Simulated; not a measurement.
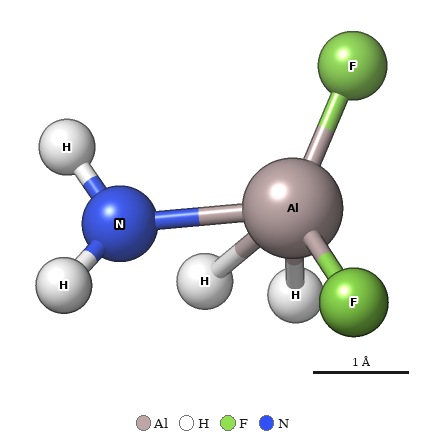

Figure 1. The input geometry (ball-and-stick view, seen at a tilt). Sticks mark near contacts. Bond lengths as drawn: Al–F 1.65 to 1.66 Å, Al–H 1.79 to 1.81 Å, Al–N 1.85 Å and H–N 1.03 Å.

## Molecular dynamics, with input and output: AlNH$_{4}$F$_{2}$ (part 1 of 5)

- system: AlNH$_{4}$F$_{2}$
- method: RKS LDA/def2-SVP

It belongs to a series of runs on one base structure; here: dynamics from the highest image of the converged band.

**Input file**
```yaml
crystal:
  periodic: [false, false, false]
  atoms:
    - { symbol: Al, position_ang: [0.069349, -0.383704, -0.001] }
    - { symbol: H, position_ang: [-0.226053, 0.079275, 1.72874] }
    - { symbol: F, position_ang: [1.550673, 0.225365, -0.418767] }
    - { symbol: F, position_ang: [-1.293723, 0.006735, -0.854108] }
    - { symbol: "N", position_ang: [0.097354, -2.061024, 0.772438] }
    - { symbol: H, position_ang: [-0.674739, -2.732561, 0.664706] }
    - { symbol: H, position_ang: [0.984539, -2.56558, 0.906126] }
    - { symbol: H, position_ang: [-0.139401, -0.914607, 1.694565] }
basis:
  gaussian: { orbitals: def2-SVP }
hamiltonian:
  xc: lda
md:
  timestep: 0.5
  n_steps: 200
  ensemble: nve
  temperature: 300.0
  initial_velocities: maxwell_boltzmann
  seed: 4163
```

Launch command:
```bash
dft run input.yaml --threads 1 --pin off --max-ram 2048MiB --backend cpu --events-out ev --progress --plain --runs-dir out
```

**Log**
```
Engine: dft, aarch64-unknown-linux-gnu
Functional definition: SPW92
  exchange = slater_x
  correlation = pw_c
893 factors; their error is unknown
mean field evaluation 1: about -13495.3124 eV, gradient 7.6e1 eV
mean field evaluation 2: about -13456.6396 eV, gradient 1.5e2 eV
mean field evaluation 4: about -13505.7110 eV, gradient 9.1e0 eV
mean field evaluation 8: about -13505.8949 eV, gradient 2.5e-1 eV
mean field evaluation 16: about -13505.8457 eV, gradient 2.3e-4 eV
mean field -13505.84566102 eV, -496.3306734516 hartree, gradient 3.5e-5 eV, S^2 0.000000; 0 other end points of the search recorded, 0 dependent functions left out
the calculation of the forces begins
reference -13505.84569967 eV, -496.3306748720 hartree; 21, 21 occupied and 59, 59 virtual orbitals, 893 factors
md step     0: t =     0.00 fs  T =   300.0 K  F+E_penalty+E_count = -13505.84566102 eV  E_kin = 0.232668 eV  conserved = -13505.61299303 eV  (26 SCF iters)
these checks for a lower state are left out or cut short: starts, cluster_reference, orbital_swaps, neighbouring_geometries, increment
893 factors; their error is unknown
mean field -13505.84277744 eV, -496.3305674818 hartree, gradient 1.8e-5 eV, S^2 0.000000; 0 other end points of the search recorded, 0 dependent functions left out
the calculation of the forces begins
reference -13505.84281609 eV, -496.3305689023 hartree; 21, 21 occupied and 59, 59 virtual orbitals, 893 factors
md step     1: t =     0.50 fs  T =   296.3 K  F+E_penalty+E_count = -13505.84277744 eV  E_kin = 0.229828 eV  conserved = -13505.61294952 eV  (28 SCF iters)
[... from here on the SCF iterations and repeated set-up lines of each step are left out, up to the last step ...]
md step     2: t =     1.00 fs  T =   286.4 K  F+E_penalty+E_count = -13505.83495102 eV  E_kin = 0.222101 eV  conserved = -13505.61284954 eV  (28 SCF iters)
md step     3: t =     1.50 fs  T =   272.1 K  F+E_penalty+E_count = -13505.82372763 eV  E_kin = 0.210999 eV  conserved = -13505.61272911 eV  (28 SCF iters)
md step     4: t =     2.00 fs  T =   255.8 K  F+E_penalty+E_count = -13505.81098653 eV  E_kin = 0.198361 eV  conserved = -13505.61262583 eV  (28 SCF iters)
md step     5: t =     2.50 fs  T =   239.5 K  F+E_penalty+E_count = -13505.79834851 eV  E_kin = 0.185782 eV  conserved = -13505.61256623 eV  (28 SCF iters)
md step     6: t =     3.00 fs  T =   224.6 K  F+E_penalty+E_count = -13505.78675533 eV  E_kin = 0.174197 eV  conserved = -13505.61255812 eV  (28 SCF iters)
md step     7: t =     3.50 fs  T =   211.1 K  F+E_penalty+E_count = -13505.77634441 eV  E_kin = 0.163755 eV  conserved = -13505.61258951 eV  (28 SCF iters)
md step     8: t =     4.00 fs  T =   198.6 K  F+E_penalty+E_count = -13505.76663718 eV  E_kin = 0.154003 eV  conserved = -13505.61263383 eV  (28 SCF iters)
md step     9: t =     4.50 fs  T =   186.1 K  F+E_penalty+E_count = -13505.75695927 eV  E_kin = 0.144300 eV  conserved = -13505.61265943 eV  (28 SCF iters)
md step    10: t =     5.00 fs  T =   173.2 K  F+E_penalty+E_count = -13505.74693833 eV  E_kin = 0.134297 eV  conserved = -13505.61264144 eV  (28 SCF iters)
md step    11: t =     5.50 fs  T =   160.3 K  F+E_penalty+E_count = -13505.73688737 eV  E_kin = 0.124314 eV  conserved = -13505.61257378 eV  (28 SCF iters)
md step    12: t =     6.00 fs  T =   148.8 K  F+E_penalty+E_count = -13505.72788829 eV  E_kin = 0.115412 eV  conserved = -13505.61247616 eV  (28 SCF iters)
md step    13: t =     6.50 fs  T =   140.7 K  F+E_penalty+E_count = -13505.72147408 eV  E_kin = 0.109084 eV  conserved = -13505.61238999 eV  (28 SCF iters)
md step    14: t =     7.00 fs  T =   137.5 K  F+E_penalty+E_count = -13505.71898367 eV  E_kin = 0.106624 eV  conserved = -13505.61236008 eV  (28 SCF iters)
md step    15: t =     7.50 fs  T =   139.9 K  F+E_penalty+E_count = -13505.72087537 eV  E_kin = 0.108466 eV  conserved = -13505.61240944 eV  (28 SCF iters)
md step    16: t =     8.00 fs  T =   146.8 K  F+E_penalty+E_count = -13505.72637893 eV  E_kin = 0.113855 eV  conserved = -13505.61252356 eV  (28 SCF iters)
md step    17: t =     8.50 fs  T =   156.1 K  F+E_penalty+E_count = -13505.73371788 eV  E_kin = 0.121061 eV  conserved = -13505.61265681 eV  (28 SCF iters)
md step    18: t =     9.00 fs  T =   165.1 K  F+E_penalty+E_count = -13505.74080611 eV  E_kin = 0.128049 eV  conserved = -13505.61275693 eV  (26 SCF iters)
md step    19: t =     9.50 fs  T =   171.8 K  F+E_penalty+E_count = -13505.74605113 eV  E_kin = 0.133260 eV  conserved = -13505.61279109 eV  (28 SCF iters)
md step    20: t =    10.00 fs  T =   175.5 K  F+E_penalty+E_count = -13505.74886855 eV  E_kin = 0.136110 eV  conserved = -13505.61275866 eV  (28 SCF iters)
md step    21: t =    10.50 fs  T =   176.7 K  F+E_penalty+E_count = -13505.74970669 eV  E_kin = 0.137020 eV  conserved = -13505.61268695 eV  (28 SCF iters)
md step    22: t =    11.00 fs  T =   176.7 K  F+E_penalty+E_count = -13505.74963625 eV  E_kin = 0.137020 eV  conserved = -13505.61261622 eV  (28 SCF iters)
md step    23: t =    11.50 fs  T =   176.8 K  F+E_penalty+E_count = -13505.74973199 eV  E_kin = 0.137150 eV  conserved = -13505.61258216 eV  (28 SCF iters)
md step    24: t =    12.00 fs  T =   177.8 K  F+E_penalty+E_count = -13505.75051884 eV  E_kin = 0.137916 eV  conserved = -13505.61260243 eV  (28 SCF iters)
md step    25: t =    12.50 fs  T =   179.3 K  F+E_penalty+E_count = -13505.75169230 eV  E_kin = 0.139021 eV  conserved = -13505.61267166 eV  (28 SCF iters)
md step    26: t =    13.00 fs  T =   179.8 K  F+E_penalty+E_count = -13505.75219798 eV  E_kin = 0.139433 eV  conserved = -13505.61276457 eV  (28 SCF iters)
md step    27: t =    13.50 fs  T =   177.7 K  F+E_penalty+E_count = -13505.75062391 eV  E_kin = 0.137779 eV  conserved = -13505.61284503 eV  (28 SCF iters)
md step    28: t =    14.00 fs  T =   171.3 K  F+E_penalty+E_count = -13505.74576298 eV  E_kin = 0.132885 eV  conserved = -13505.61287826 eV  (28 SCF iters)
md step    29: t =    14.50 fs  T =   160.3 K  F+E_penalty+E_count = -13505.73715589 eV  E_kin = 0.124313 eV  conserved = -13505.61284242 eV  (28 SCF iters)
md step    30: t =    15.00 fs  T =   145.3 K  F+E_penalty+E_count = -13505.72542394 eV  E_kin = 0.112685 eV  conserved = -13505.61273882 eV  (28 SCF iters)
md step    31: t =    15.50 fs  T =   128.5 K  F+E_penalty+E_count = -13505.71223590 eV  E_kin = 0.099640 eV  conserved = -13505.61259579 eV  (28 SCF iters)
md step    32: t =    16.00 fs  T =   112.7 K  F+E_penalty+E_count = -13505.69985650 eV  E_kin = 0.087395 eV  conserved = -13505.61246123 eV  (28 SCF iters)
md step    33: t =    16.50 fs  T =   100.6 K  F+E_penalty+E_count = -13505.69040173 eV  E_kin = 0.078019 eV  conserved = -13505.61238248 eV  (28 SCF iters)
md step    34: t =    17.00 fs  T =    93.8 K  F+E_penalty+E_count = -13505.68511215 eV  E_kin = 0.072730 eV  conserved = -13505.61238264 eV  (28 SCF iters)
md step    35: t =    17.50 fs  T =    92.3 K  F+E_penalty+E_count = -13505.68400227 eV  E_kin = 0.071554 eV  conserved = -13505.61244836 eV  (28 SCF iters)
md step    36: t =    18.00 fs  T =    94.8 K  F+E_penalty+E_count = -13505.68606402 eV  E_kin = 0.073525 eV  conserved = -13505.61253914 eV  (28 SCF iters)
md step    37: t =    18.50 fs  T =    99.6 K  F+E_penalty+E_count = -13505.68988684 eV  E_kin = 0.077276 eV  conserved = -13505.61261108 eV  (26 SCF iters)
md step    38: t =    19.00 fs  T =   105.3 K  F+E_penalty+E_count = -13505.69433701 eV  E_kin = 0.081698 eV  conserved = -13505.61263916 eV  (28 SCF iters)
md step    39: t =    19.50 fs  T =   111.3 K  F+E_penalty+E_count = -13505.69895571 eV  E_kin = 0.086330 eV  conserved = -13505.61262575 eV  (28 SCF iters)
md step    40: t =    20.00 fs  T =   117.8 K  F+E_penalty+E_count = -13505.70393828 eV  E_kin = 0.091344 eV  conserved = -13505.61259406 eV  (28 SCF iters)
md step    41: t =    20.50 fs  T =   125.3 K  F+E_penalty+E_count = -13505.70978562 eV  E_kin = 0.097212 eV  conserved = -13505.61257335 eV  (28 SCF iters)
md step    42: t =    21.00 fs  T =   134.4 K  F+E_penalty+E_count = -13505.71685368 eV  E_kin = 0.104271 eV  conserved = -13505.61258317 eV  (28 SCF iters)
md step    43: t =    21.50 fs  T =   144.9 K  F+E_penalty+E_count = -13505.72503896 eV  E_kin = 0.112414 eV  conserved = -13505.61262513 eV  (28 SCF iters)
md step    44: t =    22.00 fs  T =   156.1 K  F+E_penalty+E_count = -13505.73374012 eV  E_kin = 0.121057 eV  conserved = -13505.61268297 eV  (28 SCF iters)
md step    45: t =    22.50 fs  T =   166.8 K  F+E_penalty+E_count = -13505.74209371 eV  E_kin = 0.129361 eV  conserved = -13505.61273229 eV  (28 SCF iters)
md step    46: t =    23.00 fs  T =   176.1 K  F+E_penalty+E_count = -13505.74934261 eV  E_kin = 0.136589 eV  conserved = -13505.61275348 eV  (28 SCF iters)
md step    47: t =    23.50 fs  T =   183.6 K  F+E_penalty+E_count = -13505.75514211 eV  E_kin = 0.142401 eV  conserved = -13505.61274133 eV  (28 SCF iters)
md step    48: t =    24.00 fs  T =   189.5 K  F+E_penalty+E_count = -13505.75965714 eV  E_kin = 0.146951 eV  conserved = -13505.61270591 eV  (28 SCF iters)
md step    49: t =    24.50 fs  T =   194.4 K  F+E_penalty+E_count = -13505.76342602 eV  E_kin = 0.150759 eV  conserved = -13505.61266671 eV  (28 SCF iters)
md step    50: t =    25.00 fs  T =   199.1 K  F+E_penalty+E_count = -13505.76706714 eV  E_kin = 0.154422 eV  conserved = -13505.61264534 eV  (28 SCF iters)
md step    51: t =    25.50 fs  T =   204.1 K  F+E_penalty+E_count = -13505.77093681 eV  E_kin = 0.158277 eV  conserved = -13505.61265950 eV  (28 SCF iters)
md step    52: t =    26.00 fs  T =   209.0 K  F+E_penalty+E_count = -13505.77484169 eV  E_kin = 0.162126 eV  conserved = -13505.61271602 eV  (28 SCF iters)
md step    53: t =    26.50 fs  T =   212.9 K  F+E_penalty+E_count = -13505.77792677 eV  E_kin = 0.165124 eV  conserved = -13505.61280296 eV  (28 SCF iters)
md step    54: t =    27.00 fs  T =   214.0 K  F+E_penalty+E_count = -13505.77886115 eV  E_kin = 0.165973 eV  conserved = -13505.61288813 eV  (28 SCF iters)
md step    55: t =    27.50 fs  T =   210.7 K  F+E_penalty+E_count = -13505.77633834 eV  E_kin = 0.163408 eV  conserved = -13505.61293023 eV  (28 SCF iters)
md step    56: t =    28.00 fs  T =   202.2 K  F+E_penalty+E_count = -13505.76971572 eV  E_kin = 0.156817 eV  conserved = -13505.61289871 eV  (26 SCF iters)
md step    57: t =    28.50 fs  T =   189.2 K  F+E_penalty+E_count = -13505.75949059 eV  E_kin = 0.146701 eV  conserved = -13505.61278955 eV  (28 SCF iters)
md step    58: t =    29.00 fs  T =   173.7 K  F+E_penalty+E_count = -13505.74736778 eV  E_kin = 0.134739 eV  conserved = -13505.61262830 eV  (28 SCF iters)
md step    59: t =    29.50 fs  T =   159.1 K  F+E_penalty+E_count = -13505.73586802 eV  E_kin = 0.123408 eV  conserved = -13505.61245993 eV  (28 SCF iters)
md step    60: t =    30.00 fs  T =   148.7 K  F+E_penalty+E_count = -13505.72762812 eV  E_kin = 0.115296 eV  conserved = -13505.61233248 eV  (28 SCF iters)
md step    61: t =    30.50 fs  T =   144.9 K  F+E_penalty+E_count = -13505.72464755 eV  E_kin = 0.112366 eV  conserved = -13505.61228189 eV  (28 SCF iters)
md step    62: t =    31.00 fs  T =   148.8 K  F+E_penalty+E_count = -13505.72772143 eV  E_kin = 0.115398 eV  conserved = -13505.61232358 eV  (28 SCF iters)
md step    63: t =    31.50 fs  T =   159.6 K  F+E_penalty+E_count = -13505.73620084 eV  E_kin = 0.123749 eV  conserved = -13505.61245138 eV  (27 SCF iters)
md step    64: t =    32.00 fs  T =   174.7 K  F+E_penalty+E_count = -13505.74810472 eV  E_kin = 0.135464 eV  conserved = -13505.61264093 eV  (27 SCF iters)
md step    65: t =    32.50 fs  T =   190.4 K  F+E_penalty+E_count = -13505.76053598 eV  E_kin = 0.147683 eV  conserved = -13505.61285248 eV  (27 SCF iters)
md step    66: t =    33.00 fs  T =   202.8 K  F+E_penalty+E_count = -13505.77035054 eV  E_kin = 0.157319 eV  conserved = -13505.61303139 eV  (27 SCF iters)
md step    67: t =    33.50 fs  T =   208.8 K  F+E_penalty+E_count = -13505.77504804 eV  E_kin = 0.161937 eV  conserved = -13505.61311110 eV  (27 SCF iters)
md step    68: t =    34.00 fs  T =   207.3 K  F+E_penalty+E_count = -13505.77380103 eV  E_kin = 0.160771 eV  conserved = -13505.61303002 eV  (27 SCF iters)
md step    69: t =    34.50 fs  T =   200.6 K  F+E_penalty+E_count = -13505.76832789 eV  E_kin = 0.155556 eV  conserved = -13505.61277207 eV  (27 SCF iters)
md step    70: t =    35.00 fs  T =   194.1 K  F+E_penalty+E_count = -13505.76299189 eV  E_kin = 0.150574 eV  conserved = -13505.61241746 eV  (27 SCF iters)
md step    71: t =    35.50 fs  T =   195.1 K  F+E_penalty+E_count = -13505.76343597 eV  E_kin = 0.151288 eV  conserved = -13505.61214796 eV  (27 SCF iters)
md step    72: t =    36.00 fs  T =   208.4 K  F+E_penalty+E_count = -13505.77379794 eV  E_kin = 0.161649 eV  conserved = -13505.61214935 eV  (27 SCF iters)
md step    73: t =    36.50 fs  T =   234.1 K  F+E_penalty+E_count = -13505.79399945 eV  E_kin = 0.181541 eV  conserved = -13505.61245869 eV  (27 SCF iters)
md step    74: t =    37.00 fs  T =   266.1 K  F+E_penalty+E_count = -13505.81927671 eV  E_kin = 0.206364 eV  conserved = -13505.61291228 eV  (27 SCF iters)
md step    75: t =    37.50 fs  T =   295.7 K  F+E_penalty+E_count = -13505.84262696 eV  E_kin = 0.229357 eV  conserved = -13505.61326991 eV  (27 SCF iters)
md step    76: t =    38.00 fs  T =   315.9 K  F+E_penalty+E_count = -13505.85840934 eV  E_kin = 0.245027 eV  conserved = -13505.61338205 eV  (26 SCF iters)
md step    77: t =    38.50 fs  T =   324.2 K  F+E_penalty+E_count = -13505.86467576 eV  E_kin = 0.251425 eV  conserved = -13505.61325051 eV  (27 SCF iters)
md step    78: t =    39.00 fs  T =   322.7 K  F+E_penalty+E_count = -13505.86326349 eV  E_kin = 0.250287 eV  conserved = -13505.61297637 eV  (27 SCF iters)
md step    79: t =    39.50 fs  T =   316.7 K  F+E_penalty+E_count = -13505.85832448 eV  E_kin = 0.245645 eV  conserved = -13505.61267958 eV  (27 SCF iters)
md step    80: t =    40.00 fs  T =   312.1 K  F+E_penalty+E_count = -13505.85447782 eV  E_kin = 0.242030 eV  conserved = -13505.61244802 eV  (27 SCF iters)
md step    81: t =    40.50 fs  T =   313.4 K  F+E_penalty+E_count = -13505.85539085 eV  E_kin = 0.243065 eV  conserved = -13505.61232601 eV  (27 SCF iters)
md step    82: t =    41.00 fs  T =   323.2 K  F+E_penalty+E_count = -13505.86301993 eV  E_kin = 0.250694 eV  conserved = -13505.61232560 eV  (27 SCF iters)
md step    83: t =    41.50 fs  T =   341.6 K  F+E_penalty+E_count = -13505.87737697 eV  E_kin = 0.264935 eV  conserved = -13505.61244246 eV  (27 SCF iters)
md step    84: t =    42.00 fs  T =   366.1 K  F+E_penalty+E_count = -13505.89659792 eV  E_kin = 0.283934 eV  conserved = -13505.61266356 eV  (27 SCF iters)
md step    85: t =    42.50 fs  T =   392.3 K  F+E_penalty+E_count = -13505.91720164 eV  E_kin = 0.304242 eV  conserved = -13505.61296000 eV  (27 SCF iters)
md step    86: t =    43.00 fs  T =   414.4 K  F+E_penalty+E_count = -13505.93463857 eV  E_kin = 0.321372 eV  conserved = -13505.61326663 eV  (27 SCF iters)
md step    87: t =    43.50 fs  T =   426.7 K  F+E_penalty+E_count = -13505.94440978 eV  E_kin = 0.330947 eV  conserved = -13505.61346233 eV  (27 SCF iters)
md step    88: t =    44.00 fs  T =   426.3 K  F+E_penalty+E_count = -13505.94397532 eV  E_kin = 0.330584 eV  conserved = -13505.61339117 eV  (27 SCF iters)
md step    89: t =    44.50 fs  T =   415.2 K  F+E_penalty+E_count = -13505.93501833 eV  E_kin = 0.322046 eV  conserved = -13505.61297262 eV  (27 SCF iters)
md step    90: t =    45.00 fs  T =   402.3 K  F+E_penalty+E_count = -13505.92435453 eV  E_kin = 0.311983 eV  conserved = -13505.61237157 eV  (27 SCF iters)
md step    91: t =    45.50 fs  T =   398.6 K  F+E_penalty+E_count = -13505.92117555 eV  E_kin = 0.309167 eV  conserved = -13505.61200849 eV  (26 SCF iters)
md step    92: t =    46.00 fs  T =   410.8 K  F+E_penalty+E_count = -13505.93083934 eV  E_kin = 0.318623 eV  conserved = -13505.61221645 eV  (27 SCF iters)
md step    93: t =    46.50 fs  T =   434.9 K  F+E_penalty+E_count = -13505.95018139 eV  E_kin = 0.337322 eV  conserved = -13505.61285986 eV  (27 SCF iters)
md step    94: t =    47.00 fs  T =   459.1 K  F+E_penalty+E_count = -13505.96951190 eV  E_kin = 0.356057 eV  conserved = -13505.61345469 eV  (27 SCF iters)
md step    95: t =    47.50 fs  T =   471.9 K  F+E_penalty+E_count = -13505.97963158 eV  E_kin = 0.365993 eV  conserved = -13505.61363841 eV  (27 SCF iters)
md step    96: t =    48.00 fs  T =   469.3 K  F+E_penalty+E_count = -13505.97734372 eV  E_kin = 0.363945 eV  conserved = -13505.61339880 eV  (26 SCF iters)
md step    97: t =    48.50 fs  T =   455.2 K  F+E_penalty+E_count = -13505.96594788 eV  E_kin = 0.353002 eV  conserved = -13505.61294568 eV  (28 SCF iters)
md step    98: t =    49.00 fs  T =   438.1 K  F+E_penalty+E_count = -13505.95225308 eV  E_kin = 0.339747 eV  conserved = -13505.61250604 eV  (27 SCF iters)
md step    99: t =    49.50 fs  T =   426.6 K  F+E_penalty+E_count = -13505.94307676 eV  E_kin = 0.330852 eV  conserved = -13505.61222451 eV  (28 SCF iters)
md step   100: t =    50.00 fs  T =   426.4 K  F+E_penalty+E_count = -13505.94286555 eV  E_kin = 0.330704 eV  conserved = -13505.61216186 eV  (27 SCF iters)
md step   101: t =    50.50 fs  T =   438.8 K  F+E_penalty+E_count = -13505.95261894 eV  E_kin = 0.340293 eV  conserved = -13505.61232561 eV  (28 SCF iters)
md step   102: t =    51.00 fs  T =   460.4 K  F+E_penalty+E_count = -13505.96973354 eV  E_kin = 0.357046 eV  conserved = -13505.61268712 eV  (28 SCF iters)
md step   103: t =    51.50 fs  T =   484.0 K  F+E_penalty+E_count = -13505.98853543 eV  E_kin = 0.375368 eV  conserved = -13505.61316712 eV  (28 SCF iters)
md step   104: t =    52.00 fs  T =   500.4 K  F+E_penalty+E_count = -13506.00169506 eV  E_kin = 0.388093 eV  conserved = -13505.61360158 eV  (28 SCF iters)
md step   105: t =    52.50 fs  T =   501.8 K  F+E_penalty+E_count = -13506.00294189 eV  E_kin = 0.389202 eV  conserved = -13505.61374013 eV  (28 SCF iters)
md step   106: t =    53.00 fs  T =   486.8 K  F+E_penalty+E_count = -13505.99089655 eV  E_kin = 0.377528 eV  conserved = -13505.61336821 eV  (28 SCF iters)
md step   107: t =    53.50 fs  T =   463.4 K  F+E_penalty+E_count = -13505.97198398 eV  E_kin = 0.359409 eV  conserved = -13505.61257501 eV  (27 SCF iters)
md step   108: t =    54.00 fs  T =   447.0 K  F+E_penalty+E_count = -13505.95858037 eV  E_kin = 0.346679 eV  conserved = -13505.61190121 eV  (27 SCF iters)
md step   109: t =    54.50 fs  T =   449.8 K  F+E_penalty+E_count = -13505.96081851 eV  E_kin = 0.348875 eV  conserved = -13505.61194342 eV  (27 SCF iters)
md step   110: t =    55.00 fs  T =   471.1 K  F+E_penalty+E_count = -13505.97802778 eV  E_kin = 0.365338 eV  conserved = -13505.61268991 eV  (27 SCF iters)
md step   111: t =    55.50 fs  T =   497.0 K  F+E_penalty+E_count = -13505.99893892 eV  E_kin = 0.385422 eV  conserved = -13505.61351731 eV  (28 SCF iters)
md step   112: t =    56.00 fs  T =   511.6 K  F+E_penalty+E_count = -13506.01067771 eV  E_kin = 0.396814 eV  conserved = -13505.61386327 eV  (28 SCF iters)
md step   113: t =    56.50 fs  T =   507.6 K  F+E_penalty+E_count = -13506.00728428 eV  E_kin = 0.393642 eV  conserved = -13505.61364189 eV  (28 SCF iters)
```

Timing: the LDA/def2-SVP dynamics run behind this (8 atoms in its input) took 4.2 min of wall time on one thread of Arm Neoverse V1, with a peak memory of 0.13 GiB. The host was shared with other jobs. The program was a development build.
